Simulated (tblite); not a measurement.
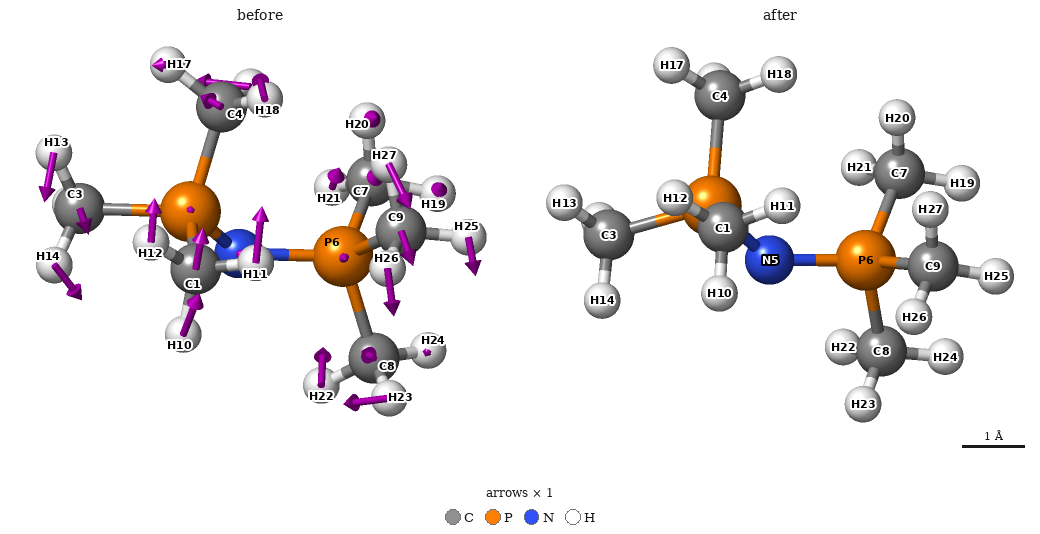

The structure of C$_{6}$H$_{18}$NP$_{2}$ (charge +1) before (left) and after (right) a relaxation, at one scale. The purple arrows give the displacements, at their true length.

The picture is a ball-and-stick view, seen from a free direction.

Level of theory: tblite 0.8.0, GFN2-xTB geometry optimisation, gas phase. 

> Describe what moved and what it gained.

After 184 geometry steps the energy has fallen by 17.7 kcal/mol. An H atom moves most after the best rigid fit: 1.03 Å. By element the largest moves are H 1.03 Å, C 0.73 Å, N 0.31 Å, P 0.14 Å. Among the contacts that change: N–P 1.716 → 1.608 Å, N–P 1.558 → 1.609 Å, C–P 1.852 → 1.806 Å, C–H 1.128 → 1.088 Å. Among the angles between lasting bonds that change: P–N–P 127.4° → 134.6°, C–P–N 111.2° → 104.8°, C–P–C 113.4° → 107.0°. Among other motions, groups turn about N–P by about 35°, C–P by about 35°, C–P by about 30°. Cost: 2 s on 1 thread of AMD EPYC 9R14, on a shared host.
